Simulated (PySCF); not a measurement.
# 3-Nitrotoluene: NMR shifts and electronic excitations in gas and solvents, part 2 of 2

PySCF 2.14.0. Atoms count from 0.

## 5. Excited states and response: CAM-B3LYP/def2-SVPD

What the job is given:

```
{"job": {"kind": "uv", "xc": "CAM-B3LYP", "basis": "def2-SVPD", "dynamic": true, "nstates": 6, "ntriplets": 0}, "charge": 0, "multiplicity": 1}
C     -2.397913    -0.659283     0.546234
C     -1.061446    -0.083235     0.180547
C     -0.938144     1.265358    -0.185661
C      0.296224     1.819357    -0.517127
C      1.447981     1.037780    -0.488807
C      1.317813    -0.297390    -0.128883
N      2.521231    -1.141130    -0.093730
O      2.372970    -2.318711     0.146272
O      3.584594    -0.602387    -0.305253
C      0.092866    -0.867618     0.202614
H     -3.132042    -0.503658    -0.259430
H     -2.331257    -1.737885     0.741718
H     -2.801163    -0.176493     1.450187
H     -1.832659     1.893787    -0.211249
H      0.363323     2.872216    -0.799299
H      2.432561     1.432983    -0.737299
H      0.062216    -1.923864     0.472307
```

Method: TDDFT CAM-B3LYP/def2-SVPD, vertical, gas phase, core orbitals frozen in the response.

The log of the run:

```text
coarse grid: 15176 points
cycle   1  E = -475.1457454632  dE =  2.299e+00  |g| = 1.199e+00  |ddm| = 2.070e+01
cycle   2  E = -474.8103523305  dE =  3.354e-01  |g| = 1.908e+00  |ddm| = 5.605e+00
cycle   3  E = -475.4184538487  dE = -6.081e-01  |g| = 8.117e-02  |ddm| = 3.162e+00
cycle   4  E = -475.4190449731  dE = -5.911e-04  |g| = 6.767e-02  |ddm| = 6.606e-01
cycle   5  E = -475.4202086980  dE = -1.164e-03  |g| = 1.276e-02  |ddm| = 3.657e-01
cycle   6  E = -475.4202495387  dE = -4.084e-05  |g| = 4.276e-03  |ddm| = 8.464e-02
cycle   7  E = -475.4202547754  dE = -5.237e-06  |g| = 2.146e-03  |ddm| = 2.647e-02
final grid: 149472 points
cycle   8  E = -475.5205127201  dE = -3.693e-05  |g| = 5.588e-03  |ddm| = 4.324e-01
cycle   9  E = -475.5205034849  dE =  9.235e-06  |g| = 9.259e-03  |ddm| = 4.559e-02
cycle  10  E = -475.5205192664  dE = -1.578e-05  |g| = 1.480e-03  |ddm| = 2.328e-02
cycle  11  E = -475.5205197125  dE = -4.462e-07  |g| = 3.102e-04  |ddm| = 7.678e-03
cycle  12  E = -475.5205197302  dE = -1.766e-08  |g| = 1.923e-04  |ddm| = 9.213e-04
cycle  13  E = -475.5205197376  dE = -7.406e-09  |g| = 3.360e-05  |ddm| = 7.884e-04
cycle  14  E = -475.5205197380  dE = -3.855e-10  |g| = 1.455e-05  |ddm| = 1.588e-04
converged SCF energy = -475.5205197380

Static polarisability (au): isotropic 98.193, principal 57.207 109.797 127.574

Singlet excitations
state   eV       nm        f      main configurations
  1   4.0736    304.4   0.00061   H-2->L 0.89, H-2->L+2 0.09
  2   4.5591    271.9   0.00125   H-4->L 0.69, H-3->L 0.17
  3   4.6573    266.2   0.02977   H->L 0.82
  4   5.1020    243.0   0.19413   H-1->L 0.85
  5   6.1914    200.3   0.03570   H-1->L+1 0.32, H->L+1 0.22, H->L+2 0.14
  6   6.5103    190.4   0.24775   H-3->L 0.45, H->L+1 0.30, H-4->L 0.12
```

It took 73 s on 1 thread of Intel Xeon Platinum 8488C, shared host; peak memory 1.4 GiB.

Frontier orbitals and where they lie:

| orbital | eV | atoms |
| --- | --- | --- |
| HOMO−3 | -10.64 | O8 41 %, O7 41 %, N6 13 % |
| HOMO−2 | -10.25 | O8 44 %, O7 43 %, N6 5 % |
| HOMO−1 | -9.37 | C2 22 %, C3 20 %, C5 20 % |
| HOMO | -8.99 | C1 23 %, C4 21 %, C9 13 % |
| LUMO | -1.49 | N6 24 %, O8 19 %, O7 19 % |
| LUMO+1 | 0.23 | C3 19 %, C1 18 %, C4 17 % |
| LUMO+2 | 0.92 | N6 15 %, C2 15 %, C5 12 % |

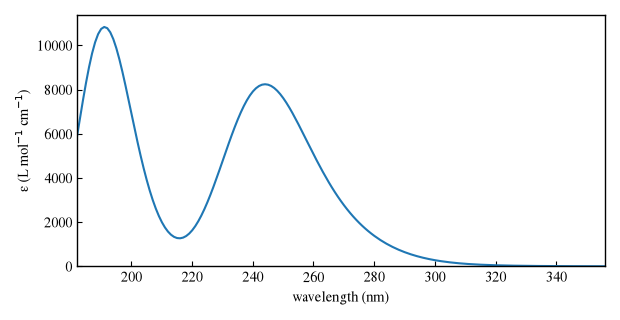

Absorption spectrum: each of the 6 states is a Gaussian band of 0.4 eV half-width at 1/e. Beyond the last state computed it falls off for lack of states.

Ground-state properties from the same run:

| property | computed |
| --- | --- |
| dipole moment (D) | 5.05 |
| polarisability (Å³) | 14.55 |
| HOMO–LUMO gap (eV) | 7.50 |
| −ε(HOMO) (eV) | 8.99 |
| C6 with itself (au) | 3690 |

## 6. Ultraviolet spectrum: CAM-B3LYP/def2-SVPD in acetonitrile

Settings changed since step 5:

```diff
@@ -1,2 +1,2 @@
-{"job": {"kind": "uv", "xc": "CAM-B3LYP", "basis": "def2-SVPD", "dynamic": true, "nstates": 6, "ntriplets": 0}, "charge": 0, "multiplicity": 1}
+{"job": {"kind": "uv", "xc": "CAM-B3LYP", "basis": "def2-SVPD", "solvent": "acetonitrile", "nstates": 6, "ntriplets": 0}, "charge": 0, "multiplicity": 1}
 C     -2.397913    -0.659283     0.546234
```

Method: TDDFT CAM-B3LYP/def2-SVPD, vertical, IEF-PCM acetonitrile (non-equilibrium linear response), core orbitals frozen in the response.

The log of the run:

```text
coarse grid: 15176 points
cycle   1  E = -475.1681445929  dE =  2.277e+00  |g| = 1.174e+00  |ddm| = 2.079e+01
cycle   2  E = -474.8857303223  dE =  2.824e-01  |g| = 1.804e+00  |ddm| = 5.283e+00
cycle   3  E = -475.4292217126  dE = -5.435e-01  |g| = 6.065e-02  |ddm| = 2.881e+00
cycle   4  E = -475.4297763363  dE = -5.546e-04  |g| = 4.346e-02  |ddm| = 4.218e-01
cycle   5  E = -475.4302298272  dE = -4.535e-04  |g| = 9.645e-03  |ddm| = 2.954e-01
cycle   6  E = -475.4302541763  dE = -2.435e-05  |g| = 2.915e-03  |ddm| = 5.006e-02
cycle   7  E = -475.4302571617  dE = -2.985e-06  |g| = 9.370e-04  |ddm| = 1.607e-02
final grid: 149472 points
cycle   8  E = -475.5304664875  dE = -3.952e-05  |g| = 4.006e-03  |ddm| = 4.327e-01
cycle   9  E = -475.5304666403  dE = -1.527e-07  |g| = 4.512e-03  |ddm| = 3.903e-02
cycle  10  E = -475.5304706283  dE = -3.988e-06  |g| = 6.538e-04  |ddm| = 2.210e-02
cycle  11  E = -475.5304707133  dE = -8.504e-08  |g| = 2.375e-04  |ddm| = 3.842e-03
cycle  12  E = -475.5304707285  dE = -1.514e-08  |g| = 7.097e-05  |ddm| = 1.167e-03
cycle  13  E = -475.5304707302  dE = -1.678e-09  |g| = 1.891e-05  |ddm| = 3.134e-04
cycle  14  E = -475.5304707305  dE = -3.155e-10  |g| = 1.164e-05  |ddm| = 1.113e-04
converged SCF energy = -475.5304707305

Static polarisability (au): isotropic 138.628, principal 79.012 158.511 178.361

Singlet excitations
state   eV       nm        f      main configurations
  1   4.1961    295.5   0.00386   H-2->L 0.90
  2   4.3199    287.0   0.04274   H->L 0.90
  3   4.6734    265.3   0.00199   H-3->L 0.89
  4   4.7408    261.5   0.26322   H-1->L 0.90
  5   6.0893    203.6   0.05228   H-1->L+1 0.34, H->L+1 0.28, H->L+2 0.22
  6   6.4264    192.9   0.31514   H->L+1 0.55, H-1->L+1 0.19, H->L+2 0.15
```

Wall time 60 s (1 thread of Intel Xeon Platinum 8488C, shared host); peak memory 1.4 GiB.

This run: HOMO -8.72 eV, LUMO -1.61 eV; lowest singlet 4.20 eV.

## 7. Ultraviolet spectrum: CAM-B3LYP/def2-SVPD in chloroform

Settings changed since step 6:

```diff
@@ -1,2 +1,2 @@
-{"job": {"kind": "uv", "xc": "CAM-B3LYP", "basis": "def2-SVPD", "solvent": "acetonitrile", "nstates": 6, "ntriplets": 0}, "charge": 0, "multiplicity": 1}
+{"job": {"kind": "uv", "xc": "CAM-B3LYP", "basis": "def2-SVPD", "solvent": "chloroform", "nstates": 6, "ntriplets": 0}, "charge": 0, "multiplicity": 1}
 C     -2.397913    -0.659283     0.546234
```

Level: TDDFT CAM-B3LYP/def2-SVPD, vertical, IEF-PCM chloroform (non-equilibrium linear response), core orbitals frozen in the response.

The log of the run:

```text
coarse grid: 15176 points
cycle   1  E = -475.1624348387  dE =  2.283e+00  |g| = 1.180e+00  |ddm| = 2.077e+01
cycle   2  E = -474.8662839801  dE =  2.962e-01  |g| = 1.831e+00  |ddm| = 5.342e+00
cycle   3  E = -475.4263742691  dE = -5.601e-01  |g| = 6.528e-02  |ddm| = 2.932e+00
cycle   4  E = -475.4269396750  dE = -5.654e-04  |g| = 4.894e-02  |ddm| = 4.704e-01
cycle   5  E = -475.4275257414  dE = -5.861e-04  |g| = 1.036e-02  |ddm| = 3.103e-01
cycle   6  E = -475.4275537401  dE = -2.800e-05  |g| = 3.173e-03  |ddm| = 5.715e-02
cycle   7  E = -475.4275572272  dE = -3.487e-06  |g| = 1.160e-03  |ddm| = 1.899e-02
final grid: 149472 points
cycle   8  E = -475.5277804486  dE = -3.926e-05  |g| = 4.199e-03  |ddm| = 4.331e-01
cycle   9  E = -475.5277798814  dE =  5.672e-07  |g| = 5.077e-03  |ddm| = 4.063e-02
cycle  10  E = -475.5277848225  dE = -4.941e-06  |g| = 8.859e-04  |ddm| = 2.263e-02
cycle  11  E = -475.5277849671  dE = -1.446e-07  |g| = 3.315e-04  |ddm| = 4.298e-03
cycle  12  E = -475.5277849875  dE = -2.038e-08  |g| = 1.866e-04  |ddm| = 8.964e-04
cycle  13  E = -475.5277849945  dE = -7.013e-09  |g| = 3.233e-05  |ddm| = 5.623e-04
cycle  14  E = -475.5277849950  dE = -4.457e-10  |g| = 1.425e-05  |ddm| = 1.531e-04
converged SCF energy = -475.5277849950

Static polarisability (au): isotropic 125.509, principal 70.592 142.951 162.983

Singlet excitations
state   eV       nm        f      main configurations
  1   4.1627    297.8   0.00241   H-2->L 0.90
  2   4.3982    281.9   0.04765   H->L 0.90
  3   4.6413    267.1   0.00123   H-3->L 0.90
  4   4.8053    258.0   0.27217   H-1->L 0.90
  5   6.1019    203.2   0.06215   H-1->L+1 0.33, H->L+1 0.29, H->L+2 0.18
  6   6.4191    193.1   0.34672   H->L+1 0.54, H-1->L+1 0.18, H->L+2 0.11
```

Wall time 60 s (1 thread of Intel Xeon Platinum 8488C, shared host); peak memory 1.4 GiB.

Key values: HOMO -8.78 eV, LUMO -1.57 eV; lowest singlet 4.16 eV.

## 8. Side by side: NMR shifts

Shifts (ppm) of some atoms, chosen among heavy atoms and hydrogens apart, means over like atoms, with basis size and wall time:

| run | C1 | C2 | C3 | H13 | H14 | N6 | O7 | functions | time |
| --- | --- | --- | --- | --- | --- | --- | --- | --- | --- |
| PBE0/pcSseg-1 in acetonitrile | 148.1 | 145.5 | 136.0 | 8.03 | 7.86 | 401.9 | 601.4 | 205 | 33 s |
| PBE0/pcSseg-1 in chloroform | 147.2 | 144.3 | 135.4 | 7.91 | 7.77 | 399.9 | 605.7 | 205 | 30 s |

The continuum's effect on the ground state:

| solvent | ε | polarisation energy (Eh) | μ (D) |
| --- | --- | --- | --- |
| chloroform | 4.71 | -0.0080 | 5.89 |
| acetonitrile | 35.69 | -0.0112 | 6.23 |

## 9. Side by side: electronic excitations

Excitations and ground-state properties, with basis size and wall time:

| run | lowest singlet (eV) | brightest (eV) | f | gap (eV) | α (Å³) | μ (D) | functions | time |
| --- | --- | --- | --- | --- | --- | --- | --- | --- |
| CAM-B3LYP/def2-SVPD | 4.07 | 6.51 | 0.248 | 7.50 | 14.55 | 5.05 | 262 | 73 s |
| CAM-B3LYP/def2-SVPD in acetonitrile | 4.20 | 6.43 | 0.315 | 7.11 | 20.54 | 6.53 | 262 | 60 s |
| CAM-B3LYP/def2-SVPD in chloroform | 4.16 | 6.42 | 0.347 | 7.21 | 18.60 | 6.13 | 262 | 60 s |

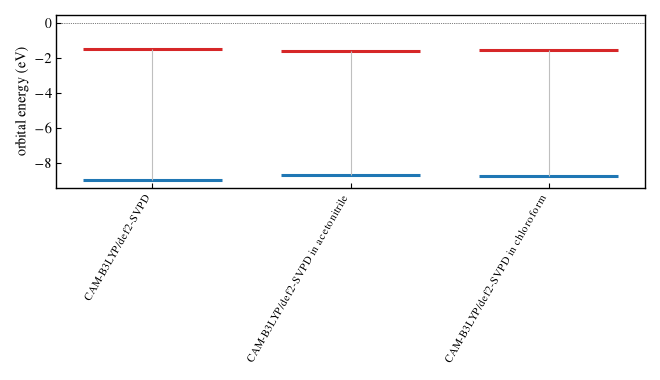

HOMO (blue) and LUMO (red) run by run.

The continuum's effect on the ground state:

| solvent | ε | polarisation energy (Eh) | μ (D) |
| --- | --- | --- | --- |
| chloroform | 4.71 | -0.0082 | 6.13 |
| acetonitrile | 35.69 | -0.0118 | 6.53 |

## 10. Outcome

The summary covers parts 1 to 2.

| quantity | value |
| --- | --- |
| point group | C1 |
| rotational constants (main isotopes) | 2.68, 0.99, 0.73 GHz |
| 13C shifts against TMS (PBE0/pcSseg-1, acetonitrile) | 153.8, 148.1, 145.5, 136.0, 130.9, 128.0, 23.5 ppm |
| 1H shifts against TMS (PBE0/pcSseg-1, acetonitrile, means over atoms taken as alike) | 8.44, 8.43, 8.03, 7.86, 2.62 ppm |
| 15N shifts against NH3 (PBE0/pcSseg-1, acetonitrile) | 401.9 ppm |
| 17O shifts against H2O (PBE0/pcSseg-1, acetonitrile, means over atoms taken as alike) | 601.4 ppm |
| lowest singlet (CAM-B3LYP/def2-SVPD) | 4.07 eV (304 nm), f = 0.001 |
| brightest single state of those computed | state 6, 6.51 eV, f = 0.248 |
| range of the shift of O7 | 601.4 to 605.7 ppm |
| range of the lowest singlet | 4.07 to 4.20 eV |

**Reading.** Relaxing lowered the energy by 0.172 eV in 7 steps; the close pair that moved most is C2–C3, from 1.434 to 1.393 Å. At PBE0/pcSseg-1: The widest tensor belongs to O7, O8: span 800 ppm, with a paramagnetic part of -657 ppm. NICS(1)zz of -27 ppm above the planar ring from C1 marks a diatropic (aromatic) ring current. The lowest singlet, at 4.07 eV, is HOMO−2→LUMO 0.89, HOMO−2→LUMO+2 0.09 and is dark; of the 6 states computed, the strongest absorption comes from state 6 at 6.51 eV (the last computed, so partners may be missing). Across the 2 runs the shift of O7 (with its like atoms) moves most, between 601.4 (PBE0/pcSseg-1 in acetonitrile) and 605.7 ppm (PBE0/pcSseg-1 in chloroform). The continuum holds electrostatics alone: no hydrogen bonds to the solvent, and the gas-phase geometry is kept. The lowest singlet runs from 4.07 eV (CAM-B3LYP/def2-SVPD) to 4.20 eV (CAM-B3LYP/def2-SVPD in acetonitrile), while the orbital gap spans 7.11 to 7.50 eV. The lowest state need not be the same one in every run.
